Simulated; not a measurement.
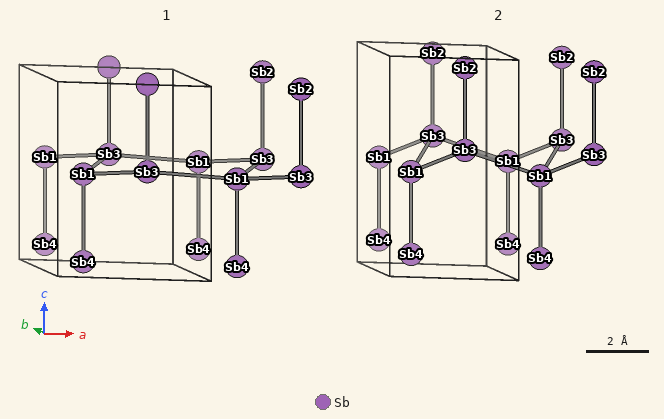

Two geometries of crystalline Sb (built on the lonsdaleite_194 type) (coarse preliminary run), drawn at one scale. One is the start of a relaxation, the other its converged end. The picture is a ball-and-stick view of the cell of the calculation, repeated 2 × 2 × 1 with one cell outlined, seen slightly off an axis.

Method: DFT r2SCAN, scalar-relativistic, plane waves, PAW. Settings: plane-wave cutoff 500 eV; k-point mesh 6 × 6 × 4; occupations gaussian; smearing width 0.1 eV; no spin polarisation; cell and atoms relaxed; force threshold 0.04 eV/Å; at most 70 steps.

Q: Which of the two is the end point?

A: Structure 1 is the relaxed one. Case: lonsdaleite type (P6_3/mmc, No. 194). The largest moves relative to the cell, 0.24 Å, are those of Sb1, Sb2, Sb3 and Sb4. Sb2 goes along +c. The drawn cell changes as follows: a = b 4.400 → 5.239 Å (+19.1 %), c 7.259 → 6.412 Å (−11.7 %); the volume changes by +25.2 %. Near-neighbour distances that change, for instance: Sb1–Sb3 2.697 → 3.042 Å, Sb1–Sb4 2.722 → 2.881 Å. Among the angles between lasting bonds that change: Sb3–Sb1–Sb4 109.7° → 96.1°, Sb3–Sb1–Sb3 109.3° → 118.9°. The space group stays P6_3/mmc (No. 194). After 9 accepted moves (10 points after the start) the energy has fallen by 699 meV per atom. The largest force component goes from 0.41 to 0.035 eV/Å. The pressure goes from 21.44 to −0.04 GPa. The SCF was repeated once at an unchanged geometry on a basis and grid sized afresh for the cell, which shifted the energy by 1.7 meV per atom at most.

Timing: the r2SCAN cell relaxation behind this (4 atoms in its input) needed 88 s on one thread (processor not recorded). The program was a development build.
